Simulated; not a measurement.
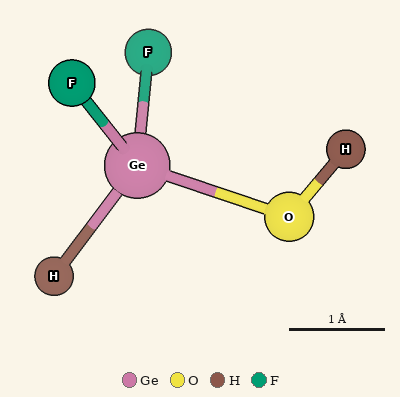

The input geometry (ball-and-stick view, seen at a tilt). Sticks mark near contacts. Bond lengths as drawn: F–Ge 1.73 Å, Ge–H 1.52 Å, Ge–O 1.74 Å and H–O 0.96 Å.

## Run report: GeH₂OF₂, molecular dynamics (part 1 of 4)

System: GeH₂OF₂.
Method: RKS PBE0/def2-SVP.

One setting was made poor on purpose. It belongs to a series of runs on one base structure; here: dynamics from the start.

### The input
```yaml
crystal:
  periodic: [false, false, false]
  atoms:
    - { symbol: Ge, position_ang: [-0.15714, 0.105847, -0.012478] }
    - { symbol: O, position_ang: [-0.482215, 0.21282, 1.696543] }
    - { symbol: H, position_ang: [-0.209204, -0.564176, 2.198815] }
    - { symbol: F, position_ang: [1.526693, -0.177679, -0.257641] }
    - { symbol: H, position_ang: [-0.625593, 1.352727, -0.737661] }
    - { symbol: F, position_ang: [-0.899141, -1.317038, -0.645477] }
basis:
  gaussian: { orbitals: def2-SVP }
hamiltonian:
  xc: pbe0
md:
  timestep: 0.5
  n_steps: 166
  ensemble: nvt_nose_hoover
  temperature: 50.0
  initial_velocities: maxwell_boltzmann
  seed: 226973
  nose_hoover: { tau: 3.0, chain_length: 1 }
```

Hardware: 2 threads of AMD EPYC (Zen 3), 32 GiB of memory available, shared host.

Launched with:
```bash
dft run input.yaml --threads 2 --pin off --max-ram 3072MiB --backend cpu --events-out ev --progress --plain --runs-dir out
```

### Output
```
Engine: dft, x86_64-unknown-linux-gnu
Functional definition: PBE0
  parameter a = 0.25
  parameter kappa = 0.804
  parameter beta = 0.06672455060314922
  exchange = (1 - a)*pbe_x(kappa = kappa, mu = beta*pi^2/3) + a*exact_x
  correlation = pbe_c(beta = beta)
863 factors; integrals over basis functions are off by at most 3.6e-4 eV
mean field evaluation 1: about -64000.6471 eV, gradient 6.1e1 eV
mean field evaluation 2: about -63991.2790 eV, gradient 9.7e1 eV
mean field evaluation 4: about -64006.6194 eV, gradient 4.1e0 eV
mean field evaluation 8: about -64006.6618 eV, gradient 1.5e-1 eV
mean field -64006.66178519 eV, -2352.2014353322 hartree, gradient 7.5e-5 eV, S^2 0.000000; 0 other end points of the search recorded, 0 dependent functions left out
the calculation of the forces begins
reference -64006.66180611 eV, -2352.2014361011 hartree; 30, 30 occupied and 54, 54 virtual orbitals, 863 factors
md step     0: t =     0.00 fs  T =    50.0 K  F+E_penalty+E_count = -64006.66178519 eV  E_kin = 0.025852 eV  conserved = -64006.63593319 eV  (25 SCF iters)
these checks for a lower state are left out or cut short: starts, cluster_reference, orbital_swaps, neighbouring_geometries, increment
863 factors; integrals over basis functions are off by at most 3.6e-4 eV
mean field evaluation 16: about -64006.6459 eV, gradient 2.3e-1 eV
mean field -64006.66159038 eV, -2352.2014281730 hartree, gradient 1.1e-5 eV, S^2 0.000000; 0 other end points of the search recorded, 0 dependent functions left out
the calculation of the forces begins
reference -64006.66161129 eV, -2352.2014289416 hartree; 30, 30 occupied and 54, 54 virtual orbitals, 863 factors
md step     1: t =     0.50 fs  T =    49.6 K  F+E_penalty+E_count = -64006.66159038 eV  E_kin = 0.025660 eV  conserved = -64006.63593184 eV  (23 SCF iters)
[... from here on the SCF iterations and repeated set-up lines of each step are left out, up to the last step ...]
md step     2: t =     1.00 fs  T =    48.6 K  F+E_penalty+E_count = -64006.66102900 eV  E_kin = 0.025117 eV  conserved = -64006.63592703 eV  (24 SCF iters)
md step     3: t =     1.50 fs  T =    47.1 K  F+E_penalty+E_count = -64006.66017731 eV  E_kin = 0.024327 eV  conserved = -64006.63591971 eV  (24 SCF iters)
md step     4: t =     2.00 fs  T =    45.3 K  F+E_penalty+E_count = -64006.65915004 eV  E_kin = 0.023440 eV  conserved = -64006.63591121 eV  (20 SCF iters)
md step     5: t =     2.50 fs  T =    43.8 K  F+E_penalty+E_count = -64006.65807910 eV  E_kin = 0.022623 eV  conserved = -64006.63590307 eV  (21 SCF iters)
md step     6: t =     3.00 fs  T =    42.6 K  F+E_penalty+E_count = -64006.65708926 eV  E_kin = 0.022031 eV  conserved = -64006.63589688 eV  (20 SCF iters)
md step     7: t =     3.50 fs  T =    42.1 K  F+E_penalty+E_count = -64006.65627483 eV  E_kin = 0.021782 eV  conserved = -64006.63589375 eV  (20 SCF iters)
md step     8: t =     4.00 fs  T =    42.4 K  F+E_penalty+E_count = -64006.65568278 eV  E_kin = 0.021940 eV  conserved = -64006.63589427 eV  (20 SCF iters)
md step     9: t =     4.50 fs  T =    43.5 K  F+E_penalty+E_count = -64006.65530383 eV  E_kin = 0.022505 eV  conserved = -64006.63589823 eV  (20 SCF iters)
md step    10: t =     5.00 fs  T =    45.3 K  F+E_penalty+E_count = -64006.65507372 eV  E_kin = 0.023412 eV  conserved = -64006.63590472 eV  (20 SCF iters)
md step    11: t =     5.50 fs  T =    47.4 K  F+E_penalty+E_count = -64006.65488451 eV  E_kin = 0.024533 eV  conserved = -64006.63591223 eV  (23 SCF iters)
md step    12: t =     6.00 fs  T =    49.7 K  F+E_penalty+E_count = -64006.65460457 eV  E_kin = 0.025698 eV  conserved = -64006.63591897 eV  (23 SCF iters)
md step    13: t =     6.50 fs  T =    51.7 K  F+E_penalty+E_count = -64006.65410482 eV  E_kin = 0.026720 eV  conserved = -64006.63592327 eV  (23 SCF iters)
md step    14: t =     7.00 fs  T =    53.0 K  F+E_penalty+E_count = -64006.65328620 eV  E_kin = 0.027428 eV  conserved = -64006.63592404 eV  (23 SCF iters)
md step    15: t =     7.50 fs  T =    53.6 K  F+E_penalty+E_count = -64006.65210246 eV  E_kin = 0.027713 eV  conserved = -64006.63592085 eV  (22 SCF iters)
md step    16: t =     8.00 fs  T =    53.3 K  F+E_penalty+E_count = -64006.65057281 eV  E_kin = 0.027552 eV  conserved = -64006.63591388 eV  (23 SCF iters)
md step    17: t =     8.50 fs  T =    52.3 K  F+E_penalty+E_count = -64006.64878161 eV  E_kin = 0.027018 eV  conserved = -64006.63590410 eV  (23 SCF iters)
md step    18: t =     9.00 fs  T =    50.8 K  F+E_penalty+E_count = -64006.64686475 eV  E_kin = 0.026264 eV  conserved = -64006.63589295 eV  (23 SCF iters)
md step    19: t =     9.50 fs  T =    49.3 K  F+E_penalty+E_count = -64006.64498653 eV  E_kin = 0.025492 eV  conserved = -64006.63588214 eV  (20 SCF iters)
md step    20: t =    10.00 fs  T =    48.2 K  F+E_penalty+E_count = -64006.64331254 eV  E_kin = 0.024912 eV  conserved = -64006.63587330 eV  (20 SCF iters)
md step    21: t =    10.50 fs  T =    47.8 K  F+E_penalty+E_count = -64006.64198341 eV  E_kin = 0.024703 eV  conserved = -64006.63586769 eV  (20 SCF iters)
md step    22: t =    11.00 fs  T =    48.3 K  F+E_penalty+E_count = -64006.64109344 eV  E_kin = 0.024989 eV  conserved = -64006.63586617 eV  (27 SCF iters)
md step    23: t =    11.50 fs  T =    49.9 K  F+E_penalty+E_count = -64006.64067568 eV  E_kin = 0.025813 eV  conserved = -64006.63586899 eV  (20 SCF iters)
md step    24: t =    12.00 fs  T =    52.5 K  F+E_penalty+E_count = -64006.64069501 eV  E_kin = 0.027121 eV  conserved = -64006.63587578 eV  (19 SCF iters)
md step    25: t =    12.50 fs  T =    55.6 K  F+E_penalty+E_count = -64006.64105006 eV  E_kin = 0.028755 eV  conserved = -64006.63588555 eV  (20 SCF iters)
md step    26: t =    13.00 fs  T =    58.9 K  F+E_penalty+E_count = -64006.64158575 eV  E_kin = 0.030459 eV  conserved = -64006.63589671 eV  (24 SCF iters)
md step    27: t =    13.50 fs  T =    61.7 K  F+E_penalty+E_count = -64006.64211725 eV  E_kin = 0.031915 eV  conserved = -64006.63590734 eV  (23 SCF iters)
md step    28: t =    14.00 fs  T =    63.5 K  F+E_penalty+E_count = -64006.64246411 eV  E_kin = 0.032807 eV  conserved = -64006.63591549 eV  (23 SCF iters)
md step    29: t =    14.50 fs  T =    63.6 K  F+E_penalty+E_count = -64006.64248873 eV  E_kin = 0.032905 eV  conserved = -64006.63591950 eV  (24 SCF iters)
md step    30: t =    15.00 fs  T =    62.2 K  F+E_penalty+E_count = -64006.64212951 eV  E_kin = 0.032136 eV  conserved = -64006.63591854 eV  (23 SCF iters)
md step    31: t =    15.50 fs  T =    59.2 K  F+E_penalty+E_count = -64006.64141721 eV  E_kin = 0.030616 eV  conserved = -64006.63591265 eV  (23 SCF iters)
md step    32: t =    16.00 fs  T =    55.3 K  F+E_penalty+E_count = -64006.64046857 eV  E_kin = 0.028610 eV  conserved = -64006.63590292 eV  (23 SCF iters)
md step    33: t =    16.50 fs  T =    51.2 K  F+E_penalty+E_count = -64006.63945869 eV  E_kin = 0.026456 eV  conserved = -64006.63589171 eV  (23 SCF iters)
md step    34: t =    17.00 fs  T =    47.4 K  F+E_penalty+E_count = -64006.63857902 eV  E_kin = 0.024483 eV  conserved = -64006.63588146 eV  (23 SCF iters)
md step    35: t =    17.50 fs  T =    44.4 K  F+E_penalty+E_count = -64006.63799521 eV  E_kin = 0.022946 eV  conserved = -64006.63587458 eV  (21 SCF iters)
md step    36: t =    18.00 fs  T =    42.5 K  F+E_penalty+E_count = -64006.63781270 eV  E_kin = 0.021993 eV  conserved = -64006.63587271 eV  (20 SCF iters)
md step    37: t =    18.50 fs  T =    41.9 K  F+E_penalty+E_count = -64006.63805671 eV  E_kin = 0.021661 eV  conserved = -64006.63587637 eV  (20 SCF iters)
md step    38: t =    19.00 fs  T =    42.3 K  F+E_penalty+E_count = -64006.63866821 eV  E_kin = 0.021886 eV  conserved = -64006.63588491 eV  (20 SCF iters)
md step    39: t =    19.50 fs  T =    43.6 K  F+E_penalty+E_count = -64006.63951521 eV  E_kin = 0.022524 eV  conserved = -64006.63589664 eV  (23 SCF iters)
md step    40: t =    20.00 fs  T =    45.2 K  F+E_penalty+E_count = -64006.64041676 eV  E_kin = 0.023372 eV  conserved = -64006.63590925 eV  (24 SCF iters)
md step    41: t =    20.50 fs  T =    46.8 K  F+E_penalty+E_count = -64006.64117568 eV  E_kin = 0.024204 eV  conserved = -64006.63592040 eV  (23 SCF iters)
md step    42: t =    21.00 fs  T =    48.0 K  F+E_penalty+E_count = -64006.64161407 eV  E_kin = 0.024809 eV  conserved = -64006.63592802 eV  (24 SCF iters)
md step    43: t =    21.50 fs  T =    48.4 K  F+E_penalty+E_count = -64006.64160504 eV  E_kin = 0.025034 eV  conserved = -64006.63593080 eV  (24 SCF iters)
md step    44: t =    22.00 fs  T =    48.0 K  F+E_penalty+E_count = -64006.64109404 eV  E_kin = 0.024808 eV  conserved = -64006.63592857 eV  (23 SCF iters)
md step    45: t =    22.50 fs  T =    46.7 K  F+E_penalty+E_count = -64006.64010448 eV  E_kin = 0.024161 eV  conserved = -64006.63592186 eV  (24 SCF iters)
md step    46: t =    23.00 fs  T =    44.9 K  F+E_penalty+E_count = -64006.63872902 eV  E_kin = 0.023208 eV  conserved = -64006.63591199 eV  (23 SCF iters)
md step    47: t =    23.50 fs  T =    42.8 K  F+E_penalty+E_count = -64006.63710847 eV  E_kin = 0.022122 eV  conserved = -64006.63590061 eV  (26 SCF iters)
md step    48: t =    24.00 fs  T =    40.8 K  F+E_penalty+E_count = -64006.63540551 eV  E_kin = 0.021102 eV  conserved = -64006.63588962 eV  (23 SCF iters)
md step    49: t =    24.50 fs  T =    39.3 K  F+E_penalty+E_count = -64006.63377756 eV  E_kin = 0.020338 eV  conserved = -64006.63588055 eV  (23 SCF iters)
md step    50: t =    25.00 fs  T =    38.7 K  F+E_penalty+E_count = -64006.63235411 eV  E_kin = 0.019988 eV  conserved = -64006.63587464 eV  (21 SCF iters)
md step    51: t =    25.50 fs  T =    39.0 K  F+E_penalty+E_count = -64006.63121892 eV  E_kin = 0.020170 eV  conserved = -64006.63587270 eV  (20 SCF iters)
md step    52: t =    26.00 fs  T =    40.5 K  F+E_penalty+E_count = -64006.63039742 eV  E_kin = 0.020940 eV  conserved = -64006.63587499 eV  (20 SCF iters)
md step    53: t =    26.50 fs  T =    43.1 K  F+E_penalty+E_count = -64006.62984895 eV  E_kin = 0.022287 eV  conserved = -64006.63588124 eV  (21 SCF iters)
md step    54: t =    27.00 fs  T =    46.6 K  F+E_penalty+E_count = -64006.62946470 eV  E_kin = 0.024110 eV  conserved = -64006.63589054 eV  (24 SCF iters)
md step    55: t =    27.50 fs  T =    50.7 K  F+E_penalty+E_count = -64006.62907381 eV  E_kin = 0.026204 eV  conserved = -64006.63590136 eV  (23 SCF iters)
md step    56: t =    28.00 fs  T =    54.7 K  F+E_penalty+E_count = -64006.62846142 eV  E_kin = 0.028265 eV  conserved = -64006.63591157 eV  (23 SCF iters)
md step    57: t =    28.50 fs  T =    57.9 K  F+E_penalty+E_count = -64006.62740191 eV  E_kin = 0.029918 eV  conserved = -64006.63591863 eV  (23 SCF iters)
md step    58: t =    29.00 fs  T =    59.6 K  F+E_penalty+E_count = -64006.62570625 eV  E_kin = 0.030801 eV  conserved = -64006.63592038 eV  (24 SCF iters)
md step    59: t =    29.50 fs  T =    59.3 K  F+E_penalty+E_count = -64006.62327277 eV  E_kin = 0.030668 eV  conserved = -64006.63591436 eV  (24 SCF iters)
md step    60: t =    30.00 fs  T =    57.0 K  F+E_penalty+E_count = -64006.62013037 eV  E_kin = 0.029481 eV  conserved = -64006.63590021 eV  (23 SCF iters)
md step    61: t =    30.50 fs  T =    53.1 K  F+E_penalty+E_count = -64006.61645162 eV  E_kin = 0.027443 eV  conserved = -64006.63587936 eV  (23 SCF iters)
md step    62: t =    31.00 fs  T =    48.3 K  F+E_penalty+E_count = -64006.61253015 eV  E_kin = 0.024948 eV  conserved = -64006.63585482 eV  (24 SCF iters)
md step    63: t =    31.50 fs  T =    43.5 K  F+E_penalty+E_count = -64006.60872644 eV  E_kin = 0.022480 eV  conserved = -64006.63583102 eV  (23 SCF iters)
md step    64: t =    32.00 fs  T =    39.7 K  F+E_penalty+E_count = -64006.60539649 eV  E_kin = 0.020509 eV  conserved = -64006.63581262 eV  (23 SCF iters)
md step    65: t =    32.50 fs  T =    37.5 K  F+E_penalty+E_count = -64006.60282183 eV  E_kin = 0.019411 eV  conserved = -64006.63580343 eV  (24 SCF iters)
md step    66: t =    33.00 fs  T =    37.6 K  F+E_penalty+E_count = -64006.60115413 eV  E_kin = 0.019434 eV  conserved = -64006.63580544 eV  (24 SCF iters)
md step    67: t =    33.50 fs  T =    40.0 K  F+E_penalty+E_count = -64006.60038221 eV  E_kin = 0.020667 eV  conserved = -64006.63581820 eV  (23 SCF iters)
md step    68: t =    34.00 fs  T =    44.5 K  F+E_penalty+E_count = -64006.60032506 eV  E_kin = 0.023025 eV  conserved = -64006.63583865 eV  (23 SCF iters)
md step    69: t =    34.50 fs  T =    50.7 K  F+E_penalty+E_count = -64006.60065484 eV  E_kin = 0.026221 eV  conserved = -64006.63586182 eV  (23 SCF iters)
md step    70: t =    35.00 fs  T =    57.6 K  F+E_penalty+E_count = -64006.60095194 eV  E_kin = 0.029759 eV  conserved = -64006.63588180 eV  (26 SCF iters)
md step    71: t =    35.50 fs  T =    63.8 K  F+E_penalty+E_count = -64006.60079088 eV  E_kin = 0.032983 eV  conserved = -64006.63589325 eV  (25 SCF iters)
md step    72: t =    36.00 fs  T =    68.1 K  F+E_penalty+E_count = -64006.59984295 eV  E_kin = 0.035217 eV  conserved = -64006.63589263 eV  (25 SCF iters)
md step    73: t =    36.50 fs  T =    69.6 K  F+E_penalty+E_count = -64006.59796870 eV  E_kin = 0.035977 eV  conserved = -64006.63587947 eV  (24 SCF iters)
md step    74: t =    37.00 fs  T =    68.0 K  F+E_penalty+E_count = -64006.59526487 eV  E_kin = 0.035156 eV  conserved = -64006.63585583 eV  (24 SCF iters)
md step    75: t =    37.50 fs  T =    64.0 K  F+E_penalty+E_count = -64006.59204724 eV  E_kin = 0.033079 eV  conserved = -64006.63582584 eV  (24 SCF iters)
md step    76: t =    38.00 fs  T =    58.8 K  F+E_penalty+E_count = -64006.58877560 eV  E_kin = 0.030381 eV  conserved = -64006.63579450 eV  (25 SCF iters)
md step    77: t =    38.50 fs  T =    53.8 K  F+E_penalty+E_count = -64006.58595209 eV  E_kin = 0.027795 eV  conserved = -64006.63576652 eV  (24 SCF iters)
md step    78: t =    39.00 fs  T =    50.2 K  F+E_penalty+E_count = -64006.58402699 eV  E_kin = 0.025964 eV  conserved = -64006.63574602 eV  (25 SCF iters)
md step    79: t =    39.50 fs  T =    49.0 K  F+E_penalty+E_count = -64006.58332930 eV  E_kin = 0.025332 eV  conserved = -64006.63573571 eV  (23 SCF iters)
md step    80: t =    40.00 fs  T =    50.5 K  F+E_penalty+E_count = -64006.58402482 eV  E_kin = 0.026101 eV  conserved = -64006.63573708 eV  (23 SCF iters)
md step    81: t =    40.50 fs  T =    54.6 K  F+E_penalty+E_count = -64006.58609427 eV  E_kin = 0.028211 eV  conserved = -64006.63575017 eV  (24 SCF iters)
md step    82: t =    41.00 fs  T =    60.6 K  F+E_penalty+E_count = -64006.58932786 eV  E_kin = 0.031318 eV  conserved = -64006.63577355 eV  (24 SCF iters)
md step    83: t =    41.50 fs  T =    67.3 K  F+E_penalty+E_count = -64006.59334144 eV  E_kin = 0.034790 eV  conserved = -64006.63580428 eV  (25 SCF iters)
md step    84: t =    42.00 fs  T =    73.1 K  F+E_penalty+E_count = -64006.59762493 eV  E_kin = 0.037779 eV  conserved = -64006.63583787 eV  (24 SCF iters)
md step    85: t =    42.50 fs  T =    76.3 K  F+E_penalty+E_count = -64006.60163135 eV  E_kin = 0.039432 eV  conserved = -64006.63586924 eV  (23 SCF iters)
md step    86: t =    43.00 fs  T =    75.8 K  F+E_penalty+E_count = -64006.60489338 eV  E_kin = 0.039176 eV  conserved = -64006.63589332 eV  (23 SCF iters)
md step    87: t =    43.50 fs  T =    71.5 K  F+E_penalty+E_count = -64006.60713261 eV  E_kin = 0.036951 eV  conserved = -64006.63590654 eV  (24 SCF iters)
md step    88: t =    44.00 fs  T =    64.2 K  F+E_penalty+E_count = -64006.60831645 eV  E_kin = 0.033214 eV  conserved = -64006.63590782 eV  (24 SCF iters)
md step    89: t =    44.50 fs  T =    55.6 K  F+E_penalty+E_count = -64006.60863956 eV  E_kin = 0.028727 eV  conserved = -64006.63589860 eV  (25 SCF iters)
md step    90: t =    45.00 fs  T =    46.9 K  F+E_penalty+E_count = -64006.60844539 eV  E_kin = 0.024265 eV  conserved = -64006.63588277 eV  (24 SCF iters)
md step    91: t =    45.50 fs  T =    39.5 K  F+E_penalty+E_count = -64006.60812427 eV  E_kin = 0.020423 eV  conserved = -64006.63586512 eV  (25 SCF iters)
md step    92: t =    46.00 fs  T =    33.9 K  F+E_penalty+E_count = -64006.60802541 eV  E_kin = 0.017548 eV  conserved = -64006.63585029 eV  (26 SCF iters)
md step    93: t =    46.50 fs  T =    30.5 K  F+E_penalty+E_count = -64006.60839902 eV  E_kin = 0.015773 eV  conserved = -64006.63584177 eV  (24 SCF iters)
md step    94: t =    47.00 fs  T =    29.2 K  F+E_penalty+E_count = -64006.60937001 eV  E_kin = 0.015078 eV  conserved = -64006.63584131 eV  (24 SCF iters)
md step    95: t =    47.50 fs  T =    29.7 K  F+E_penalty+E_count = -64006.61093620 eV  E_kin = 0.015343 eV  conserved = -64006.63584889 eV  (24 SCF iters)
md step    96: t =    48.00 fs  T =    31.7 K  F+E_penalty+E_count = -64006.61298344 eV  E_kin = 0.016382 eV  conserved = -64006.63586288 eV  (24 SCF iters)
md step    97: t =    48.50 fs  T =    34.7 K  F+E_penalty+E_count = -64006.61531267 eV  E_kin = 0.017965 eV  conserved = -64006.63588053 eV  (24 SCF iters)
md step    98: t =    49.00 fs  T =    38.3 K  F+E_penalty+E_count = -64006.61767565 eV  E_kin = 0.019826 eV  conserved = -64006.63589853 eV  (24 SCF iters)
```

Timing: the PBE0/def2-SVP dynamics run behind this (6 atoms in its input) took 4 min (wall time) on 2 threads of AMD EPYC 7R43 (Zen 3). The machine was shared, so the time is rough. The program was a development build.
